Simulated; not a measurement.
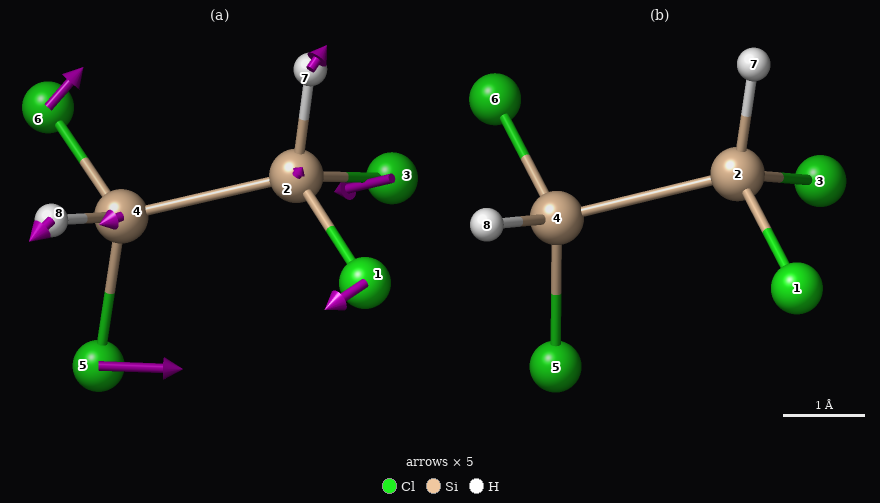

The structure of Si2H2Cl4 (coarse preliminary run) before (left) and after (right) a relaxation, at one scale. The purple arrows give the displacements, magnified 5 times.

A ball-and-stick model, seen at a tilt.

The start comes from a force field.

Computed with RKS PBE-D4/def2-SVP. Settings: force threshold 0.03 eV/Å; at most 200 steps.

> What changed between the two?

After 5 geometry steps the energy has fallen by 22.4 kJ/mol. The largest force component goes from 1.4 to 0.0056 eV/Å. The forces were under the threshold at step 3 (counted from 0), but the run went on from there. The atom that moves furthest after the best rigid fit is Cl5 (0.21 Å). Largest moves by element: Cl 0.21 Å, H 0.08 Å, Si 0.07 Å. Some distances before and after: Si2–Si4 2.276 → 2.349 Å, Cl1–Si2 2.029 → 2.078 Å, Si2–Cl3 2.039 → 2.073 Å, Si2–H7 1.476 → 1.499 Å. Among the angles between lasting bonds that change: Si2–Si4–Cl5 114.5° → 107.4°, Cl1–Si2–Cl3 104.9° → 110.6°, Cl1–Si2–Si4 112.6° → 107.4°. The run took 9.5 s on 4 threads of Arm Neoverse V1, with other jobs on the host.
